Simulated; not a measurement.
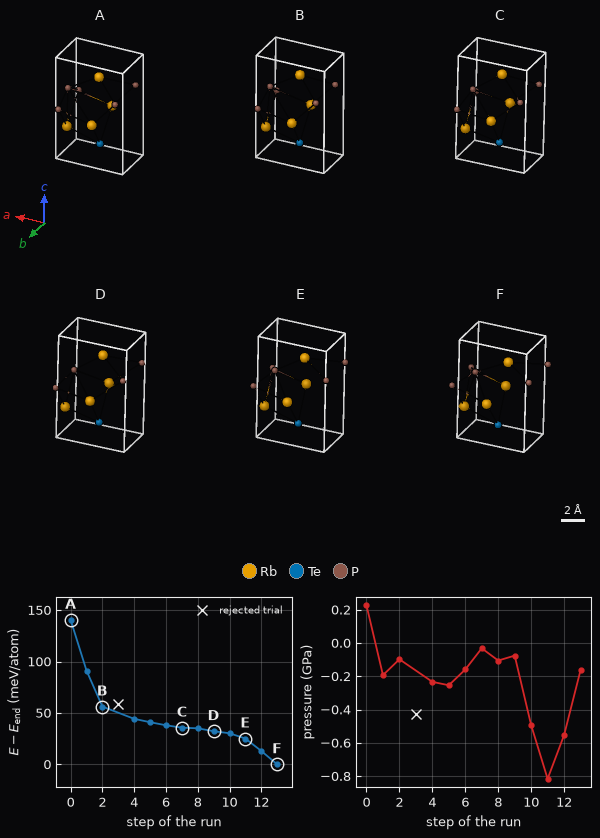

Frames of a relaxation of crystalline Rb$_{3}$TeP$_{3}$ (built on the Zn3PBr3-6 type type), marked on the history of the run. The picture is a ball-and-stick view of the cell of the calculation, seen from a free direction.

Computed with an electronic-structure code, DFT, r2SCAN+rVV10, plane waves, PAW.

Input
```yaml
crystal:
  lattice:
    - [6.565756325, 0.0, 0.1314151792]
    - [0.0, 4.2322225106, 0.0]
    - [0.0621564345, 0.0, 10.0480751535]
  atoms:
    - { symbol: Rb, position: [0.4621842204, 0.0, 0.4148950044] }
    - { symbol: Rb, position: [0.506414602, 0.5, 0.7886021145] }
    - { symbol: Rb, position: [-0.0127039151, 0.5, 0.2242727235] }
    - { symbol: Te, position: [0.4917213581, 0.5, 0.1298061834] }
    - { symbol: P, position: [0.9628611192, 0.0, 0.4924130307] }
    - { symbol: P, position: [0.9729966456, 0.5, 0.6072481306] }
    - { symbol: P, position: [0.1125249699, 0.0, 0.6761108028] }
kpoints:
  mp_grid: { grid: [4, 6, 2] }
hamiltonian:
  xc: r2scan
  dispersion: rvv10
scf:
  occupations: { method: fermi_dirac, width: 0.03 }
relax:
  f_tol: 0.01
  cell: {}
  max_steps: 120
output:
  write_density: true
  write_potential: true
  elf: true
  volumetric_format: npy
```

Run as
```bash
dft run input.yaml --threads 4 --pin off --max-ram 4608MiB --backend cpu --events-out ev --progress --plain --runs-dir out
```

Q: What happens along the run?

A: The run was cut off at its time limit before the relaxation converged, so the last structure is only a point on the way. Over 12 accepted moves (13 points after the start) the energy falls by 140 meV per atom. The largest force component goes from 0.92 to 0.25 eV/Å. The pressure goes from 0.23 to −0.16 GPa. The line search rejected the trial step at point 3 of the run. The atom that moves furthest relative to the cell is P7 (1.12 Å along [−3 0 1]). Largest moves by element: P 1.12 Å, Rb 0.74 Å, Te 0.36 Å. The volume changes by −8.5 %, with a 6.567 → 6.592 Å (+0.4 %), b 4.232 → 3.945 Å (−6.8 %), c 10.048 → 9.827 Å (−2.2 %), β 88.5° → 91.5°. Some distances before and after: Rb1–P7 3.442 → 5.151 Å, Rb2–P5 5.161 → 3.688 Å, Rb1–P7 (another image) 5.071 → 3.898 Å, Rb1–P6 4.450 → 3.383 Å. Among the angles between lasting bonds that change: Rb2–P7–P5 129.6° → 75.3°, Rb2–P7–P6 154.0° → 131.8°, Te4–Rb3–P6 106.0° → 125.7°. The space group stays Pm (No. 6). From step 0 to 2: P6 moves most (0.26 Å), volume −2.8 %, energy −84.3 meV per atom. From step 2 to 7: P7 moves most (0.26 Å), energy −20.5 meV per atom. From step 7 to 9: P7 moves most (0.33 Å), volume −1.3 %, energy −3.4 meV per atom. From step 9 to 11: P7 moves most (0.40 Å), volume −1.1 %, energy −7.1 meV per atom. From step 11 to 13: Rb2 moves most (0.32 Å), volume −3.5 %, energy −25.1 meV per atom.

```
step  E − E(0), meV/atom  largest force component, eV/Å  pressure, GPa  volume, Å³/atom      note
   0                0.00                         0.9176           0.23           39.883          
   1              -49.33                         0.5920          -0.19           39.490          
   2              -84.32                         0.8797          -0.10           38.763          
   3              -81.74                         1.2873          -0.43           38.405  rejected
   4              -96.25                         0.6111          -0.23           38.850          
   5              -99.51                         0.4181          -0.25           39.005          
   6             -102.48                         0.1161          -0.16           39.030          
   7             -104.84                         0.0444          -0.03           38.727          
   8             -105.45                         0.3688          -0.11           38.361          
   9             -108.26                         0.1258          -0.08           38.208          
  10             -110.26                         0.7757          -0.49           38.044          
  11             -115.40                         1.0186          -0.82           37.806          
  12             -127.47                         0.3646          -0.55           37.525          
  13             -140.49                         0.2515          -0.16           36.490
```

Cost: the r2SCAN+rVV10 relaxation behind this (7 atoms in its input) was stopped at its time limit after 7.7 min of wall time on 4 threads of Arm Neoverse V1, with a peak memory of 1.4 GiB. The host was shared, and the program was a development build.
